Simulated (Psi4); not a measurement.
Property calculation, with input and output: SnH2O2F2

SnH2O2F2, SMILES [OH][Sn]([OH])([F])[F], computed with PBE0/def2-TZVPP, RKS, dispersion D4, core potentials def2 (Psi4 1.11).

The geometry was optimised with PBE0/def2-TZVP.

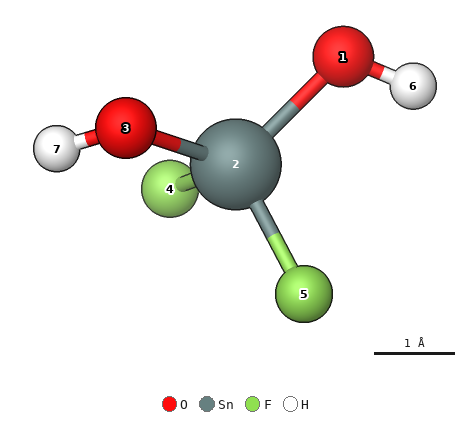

Fig. 1: The structure (ball-and-stick view, seen at a tilt; atoms are numbered from 1 in the order of the input). Sticks mark near contacts.

The input (calc.dat):
```
memory 5500 mb

molecule molecule1 {
  0 1
  O     -1.272628     0.679027     1.115879
  Sn     0.001027    -0.064334    -0.116413
  O      1.749712    -0.201528     0.668800
  F     -0.489868    -1.798087    -0.715422
  F     -0.015785     1.021446    -1.674094
  H     -1.898962     1.267546     0.683023
  H      2.208535    -1.003647     0.400270
  symmetry c1
}

set basis def2-TZVPP
set scf_type df
set dft_radial_points 99
set dft_spherical_points 590

result, w = energy('pbe0-d4', return_wfn=True)
oeprop(w, 'DIPOLE', 'MULLIKEN_CHARGES', 'LOWDIN_CHARGES', 'WIBERG_LOWDIN_INDICES')
```

Machine: 2 threads of AMD EPYC (Zen 3), 32 GiB of memory available, shared host.

Run as:
```bash
psi4 -n 2 calc.dat calc.out
```

Log:
```
Psi4 1.11 release

   => Loading Basis Set <=

    Name: DEF2-TZVPP
    Role: ORBITAL
    Keyword: BASIS

    !!!  WARNING: ECP capability is in beta. Please check occupations closely.  !!!

   => PBE0-D4(BJ,EEQ)ATM: Empirical Dispersion <=

        a1 =       0.400856
        a2 =       5.029288
       alp =      16.000000
        s6 =       1.000000
        s8 =       1.200655
        s9 =       1.000000
        ga =       3.000000
        gc =       2.000000
        wf =       6.000000

         ---------------------------------------------------------
                                   SCF
                              RKS Reference
                        2 Threads,   5245 MiB Core
         ---------------------------------------------------------

  ==> Geometry <==

    Molecular point group: c1
    Full point group: C1

    Geometry (in Angstrom), charge = 0, multiplicity = 1:

       Center              X                  Y                   Z               Mass
    ------------   -----------------  -----------------  -----------------  -----------------
         O           -1.264600325659     0.754925211263     1.270735229386    15.994914619570
         SN           0.009054674341     0.011564211263     0.038443229386   119.902201630000
         O            1.757739674341    -0.125629788737     0.823656229386    15.994914619570
         F           -0.481840325659    -1.722188788737    -0.560565770614    18.998403162730
         F           -0.007757325659     1.097344211263    -1.519237770614    18.998403162730
         H           -1.890934325659     1.343444211263     0.837879229386     1.007825032230
         H            2.216562674341    -0.927748788737     0.555126229386     1.007825032230

  Running in c1 symmetry.

  Rotational constants: A =      0.09959  B =      0.09451  C =      0.09050 [cm^-1]
  Rotational constants: A =   2985.56144  B =   2833.22706  C =   2713.00482 [MHz]
  Nuclear repulsion =  307.178361770666754

  Charge       = 0
  Multiplicity = 1
  Electrons    = 58
  Nalpha       = 29
  Nbeta        = 29

  ==> Algorithm <==

  SCF Algorithm Type is DF.
  DIIS enabled.
  MOM disabled.
  Fractional occupation disabled.
  Guess Type is SAD.
  Energy threshold   = 1.00e-06
  Density threshold  = 1.00e-06
  Integral threshold = 1.00e-12

  ==> Primary Basis <==

  Basis Set: DEF2-TZVPP
    Blend: DEF2-TZVPP
    Number of shells: 72
    Number of basis functions: 202
    Number of Cartesian functions: 233
    Spherical Harmonics?: true
    Max angular momentum: 3

  Core potential: DEF2-TZVPP
    Number of shells: 4
    Number of ECP primitives: 18
    Number of ECP core electrons: 28
    Max angular momentum: 3

  ==> DFT Potential <==

   => LibXC <=

    Version 7.1.2

   => Composite Functional: PBE0-D4BJEEQATM <=

    PBE0-d4bjeeqatm Hyb-GGA Exchange-Correlation Functional

    Deriv               =              1
    GGA                 =           TRUE
    Meta                =          FALSE

    Exchange Hybrid     =           TRUE
    MP2 Hybrid          =          FALSE

   => Exchange Functionals <=

    0.7500   Perdew, Burke & Ernzerhof

   => Exact (HF) Exchange <=

    0.2500               HF

   => Correlation Functionals <=

    1.0000   Perdew, Burke & Ernzerhof

   => LibXC Density Thresholds  <==

    XC_HYB_GGA_XC_PBEH:  1.00E-15

   => Molecular Quadrature <=

    Radial Scheme          =       TREUTLER
    Pruning Scheme         =           NONE
    Nuclear Scheme         =       TREUTLER

    Blocking Scheme        =         OCTREE
    BS radius alpha        =              1
    Pruning alpha          =              1
    Radial Points          =             99
    Spherical Points       =            590
    Total Points           =         392801
    Total Blocks           =           2871
    Max Points             =            256
    Max Functions          =            189
    Weights Tolerance      =       1.00E-15

   => Loading Basis Set <=

    Name: (DEF2-TZVPP AUX)
    Role: JKFIT
    Keyword: DF_BASIS_SCF

  ==> Integral Setup <==

  DFHelper Memory: AOs need 0.170 GiB; user supplied 2.438 GiB.
  SCF_SUBTYPE=INCORE selected. In-core MEM_DF algorithm will be used.
  Using in-core AOs.

  ==> MemDFJK: Density-Fitted J/K Matrices <==

    J tasked:                   Yes
    K tasked:                   Yes
    wK tasked:                   No
    Memory [MiB]:              2496
    Algorithm:                 Core
    Schwarz Cutoff:           1E-12
    Mask sparsity (%):       8.1267
    Fitting Condition:        1E-10

   => Auxiliary Basis Set <=

  Basis Set: (DEF2-TZVPP AUX)
    Blend: DEF2-UNIVERSAL-JKFIT
    Number of shells: 158
    Number of basis functions: 562
    Number of Cartesian functions: 721
    Spherical Harmonics?: true
    Max angular momentum: 5

  Cached 100.0% of DFT collocation blocks in 1.404 [GiB].

  Minimum eigenvalue in the overlap matrix is 1.8775379685E-03.
  Reciprocal condition number of the overlap matrix is 3.3866795319E-04.
    Using symmetric orthogonalization.

  ==> Pre-Iterations <==

  SCF Guess: Superposition of Atomic Densities via on-the-fly atomic UHF (no occupation information).

 WARNING: Atomic UHF is not converging! Try casting from a smaller basis or call Rob at CCMST.
   -------------------------
    Irrep   Nso     Nmo
   -------------------------
     A        202     202
   -------------------------
    Total     202     202
   -------------------------

  ==> Iterations <==

                           Total Energy        Delta E     RMS |[F,P]|

   @DF-RKS iter SAD:  -563.39874686010569   -5.63399e+02   0.00000e+00
   @DF-RKS iter   1:  -565.09728343023198   -1.69854e+00   5.81096e-03 DIIS/ADIIS
   @DF-RKS iter   2:  -564.41162862488409    6.85655e-01   8.71312e-03 DIIS/ADIIS
   @DF-RKS iter   3:  -565.53424554474600   -1.12262e+00   1.37189e-03 DIIS/ADIIS
   @DF-RKS iter   4:  -565.55855481962794   -2.43093e-02   4.34824e-04 DIIS/ADIIS
   @DF-RKS iter   5:  -565.56020059972457   -1.64578e-03   2.07392e-04 DIIS/ADIIS
   @DF-RKS iter   6:  -565.56073377325504   -5.33174e-04   2.28868e-05 DIIS
   @DF-RKS iter   7:  -565.56074134556150   -7.57231e-06   4.54760e-06 DIIS
   @DF-RKS iter   8:  -565.56074160621051   -2.60649e-07   6.50818e-07 DIIS
  Energy and wave function converged.

  ==> Post-Iterations <==

   Electrons on quadrature grid:
      Ntotal   =   58.0000007683 ; deviation = 7.683e-07

    Orbital Energies [Eh]
    ---------------------

    Doubly Occupied:

       1A    -24.753795     2A    -24.753752     3A    -19.244523
       4A    -19.244507     5A     -5.210313     6A     -3.545723
       7A     -3.544836     8A     -3.542509     9A     -1.214229
      10A     -1.206040    11A     -1.137812    12A     -1.120859
      13A     -1.110005    14A     -1.108270    15A     -1.080846
      16A     -1.025004    17A     -1.014503    18A     -0.592693
      19A     -0.520476    20A     -0.511773    21A     -0.467935
      22A     -0.447075    23A     -0.438462    24A     -0.428374
      25A     -0.423110    26A     -0.397905    27A     -0.391509
      28A     -0.370268    29A     -0.369407

    Virtual:

      30A     -0.091295    31A      0.011497    32A      0.026991
      33A      0.029929    34A      0.067162    35A      0.109272
      36A      0.145124    37A      0.150330    38A      0.169969
      39A      0.193615    40A      0.253412    41A      0.255419
      42A      0.277256    43A      0.283245    44A      0.307715
      45A      0.390493    46A      0.415699    47A      0.489514
      48A      0.489886    49A      0.503886    50A      0.513339
      51A      0.527534    52A      0.560680    53A      0.588543
      54A      0.613326    55A      0.642534    56A      0.655930
      57A      0.660529    58A      0.672780    59A      0.681721
      60A      0.698703    61A      0.703737    62A      0.748262
      63A      0.772504    64A      0.793163    65A      0.799874
      66A      0.809996    67A      0.851379    68A      0.878769
      69A      0.905548    70A      0.918714    71A      0.941818
      72A      1.003645    73A      1.004708    74A      1.052064
      75A      1.079513    76A      1.094370    77A      1.099330
      78A      1.152340    79A      1.184563    80A      1.216285
      81A      1.241653    82A      1.245469    83A      1.300558
      84A      1.698296    85A      1.732064    86A      1.761615
      87A      1.770279    88A      1.824492    89A      1.826316
      90A      1.859898    91A      1.912081    92A      1.928618
      93A      1.999391    94A      2.003972    95A      2.016613
      96A      2.028159    97A      2.102187    98A      2.133407
      99A      2.145707   100A      2.164231   101A      2.192846
     102A      2.228057   103A      2.331783   104A      2.340036
     105A      2.439125   106A      2.456222   107A      2.499727
     108A      2.505993   109A      2.533263   110A      2.543509
     111A      2.626100   112A      2.667572   113A      2.685704
     114A      2.695815   115A      2.827909   116A      2.829052
     117A      3.041210   118A      3.148669   119A      3.221738
     120A      3.224589   121A      3.240850   122A      3.275085
     123A      3.278488   124A      3.290814   125A      3.300983
     126A      3.337585   127A      3.339968   128A      3.433950
     129A      3.472612   130A      3.611700   131A      3.614270
     132A      3.621224   133A      3.770462   134A      3.805527
     135A      3.961534   136A      3.980127   137A      4.006230
     138A      4.043006   139A      4.050953   140A      4.124962
     141A      4.141418   142A      4.184105   143A      4.247296
     144A      4.835773   145A      4.884693   146A      5.149235
     147A      5.162040   148A      5.174466   149A      5.189166
     150A      5.396372   151A      5.412379   152A      5.426960
     153A      5.438632   154A      6.360149   155A      6.373255
     156A      6.441915   157A      6.452483   158A      6.452832
     159A      6.489180   160A      6.574086   161A      6.577650
     162A      6.616521   163A      6.627320   164A      6.761604
     165A      6.764469   166A      6.880620   167A      6.884337
     168A      6.889132   169A      6.896319   170A      6.896564
     171A      6.898156   172A      6.898276   173A      6.910418
     174A      6.913848   175A      6.915239   176A      6.915833
     177A      6.930234   178A      6.932586   179A      6.935186
     180A      7.118161   181A      7.129461   182A      7.318504
     183A      7.357926   184A      8.305933   185A      8.313978
     186A      8.321783   187A      8.347500   188A      8.483214
     189A      8.489447   190A      8.498871   191A      8.517321
     192A      8.733346   193A      8.741347   194A     36.625267
     195A     36.944767   196A     36.995898   197A     37.073465
     198A     43.625731   199A     43.662982   200A     56.942796
     201A     57.043402   202A    113.674827

    Final Occupation by Irrep:
              A
    DOCC [    29 ]
    NA   [    29 ]
    NB   [    29 ]

  @DF-RKS Final Energy:  -565.56074160621051

   => Energetics <=

    Nuclear Repulsion Energy =            307.1783617706667542
    One-Electron Energy =               -1476.5157993388734212
    Two-Electron Energy =                 646.9072862975928047
    DFT Exchange-Correlation Energy =     -43.1265018946170073
    Empirical Dispersion Energy =          -0.0040884409795371
    VV10 Nonlocal Energy =                  0.0000000000000000
    Total Energy =                       -565.5607416062105131

Computation Completed

Properties will be evaluated at   0.000000,   0.000000,   0.000000 [a0]

Properties computed using the SCF density matrix

 Multipole Moments:

 ------------------------------------------------------------------------------------
     Multipole            Electronic (a.u.)      Nuclear  (a.u.)        Total (a.u.)
 ------------------------------------------------------------------------------------

 L = 1.  Multiply by 2.5417464519 to convert [e a0] to [Debye]
 Dipole X            :         -0.0752155            0.1201244            0.0449089
 Dipole Y            :         -0.0952704            0.1528226            0.0575522
 Dipole Z            :         -0.3243053            0.5209149            0.1966096
 Magnitude           :                                                    0.2097246

 ------------------------------------------------------------------------------------

	total time  =         17 seconds =       0.28 minutes

Properties will be evaluated at   0.000000,   0.000000,   0.000000 [a0]
OEProp: No title given, name of density matrix used for the following properties is 'SCF density'

 Multipole Moments:

 ------------------------------------------------------------------------------------
     Multipole            Electronic (a.u.)      Nuclear  (a.u.)        Total (a.u.)
 ------------------------------------------------------------------------------------

 L = 1.  Multiply by 2.5417464519 to convert [e a0] to [Debye]
 Dipole X            :         -0.0752155            0.1201244            0.0449089
 Dipole Y            :         -0.0952704            0.1528226            0.0575522
 Dipole Z            :         -0.3243053            0.5209149            0.1966096
 Magnitude           :                                                    0.2097246

 ------------------------------------------------------------------------------------
  Mulliken Charges: (a.u.)
   Center  Symbol    Alpha    Beta     Spin     Total
       1     O     4.25837  4.25837  0.00000 -0.51674
       2    SN    10.23616 10.23616  0.00000  1.52767
       3     O     4.25840  4.25840  0.00000 -0.51680
       4     F     4.73047  4.73047  0.00000 -0.46094
       5     F     4.73044  4.73044  0.00000 -0.46088
       6     H     0.39309  0.39309  0.00000  0.21382
       7     H     0.39307  0.39307  0.00000  0.21386

   Total alpha = 29.00000, Total beta = 29.00000, Total charge =  0.00000

  Lowdin Charges: (a.u.)
   Center  Symbol    Alpha    Beta     Spin     Total
       1     O     3.99292  3.99292  0.00000  0.01417
       2    SN    10.62993 10.62993  0.00000  0.74015
       3     O     3.99292  3.99292  0.00000  0.01416
       4     F     4.61765  4.61765  0.00000 -0.23531
       5     F     4.61762  4.61762  0.00000 -0.23524
       6     H     0.57448  0.57448  0.00000 -0.14897
       7     H     0.57448  0.57448  0.00000 -0.14896

  Total alpha = 29.00000, Total beta = 29.00000, Total charge =  0.00000

  Wiberg Bond Indices using Orthogonal Lowdin Orbitals:

  Irrep: 1 Size: 7 x 7

                 1                   2                   3                   4                   5

    1     0.00000000000000     1.33178973589975     0.03253259163123     0.03139267227541     0.04109236210627
    2     1.33178973589975     0.00000000000000     1.33177471866940     1.34177003646961     1.34187820810314
    3     0.03253259163123     1.33177471866940     0.00000000000000     0.04108937856735     0.03137339202832
    4     0.03139267227541     1.34177003646961     0.04108937856735     0.00000000000000     0.02812365662399
    5     0.04109236210627     1.34187820810314     0.03137339202832     0.02812365662399     0.00000000000000
    6     1.48788270204692     0.15783845416231     0.00593072409707     0.00463075664568     0.00708760798863
    7     0.00592473271452     0.15785447657947     1.48786386554678     0.00709360088359     0.00463171112900

                 6                   7

    1     1.48788270204692     0.00592473271452
    2     0.15783845416231     0.15785447657947
    3     0.00593072409707     1.48786386554678
    4     0.00463075664568     0.00709360088359
    5     0.00708760798863     0.00463171112900
    6     0.00000000000000     0.00094929852925
    7     0.00094929852925     0.00000000000000

  Atomic Valences:

 #  #
 Irrep: 1
      1:    2.930614796674102
      2:    5.662905629883685
      3:    2.930564670540159
      4:    1.454100101465633
      5:    1.454186937979354
      6:    1.664319543469865
      7:    1.664317685382605

    Psi4 run time: 0:00:16.94
```

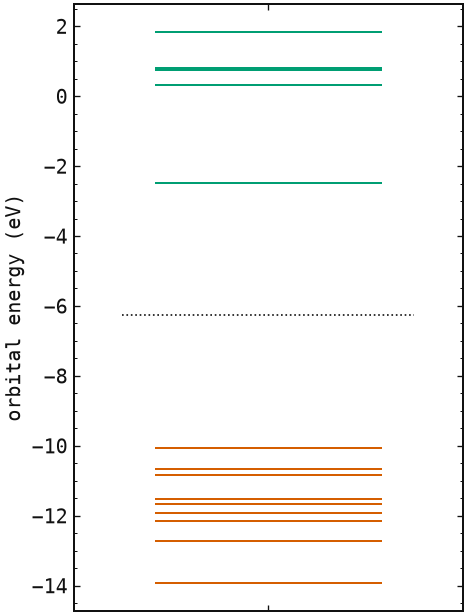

Fig. 2: Orbital energies near the frontier; the dotted line parts filled from empty levels, and levels within 0.02 eV of each other stand side by side. Highest filled −10.05 eV, lowest empty −2.48 eV, 7.57 eV apart.

Key numbers:

| quantity | value |
| --- | --- |
| outcome | converged |
| total energy | −565.560742 hartree |
| dispersion energy | −0.004088 hartree |
| basis functions | 202 |
| HOMO | −10.05 eV |
| LUMO | −2.48 eV |
| dipole moment | 0.53 D |
| wall time | 19 s (CPU time 54 s) |
| peak memory | 1.9 GiB |
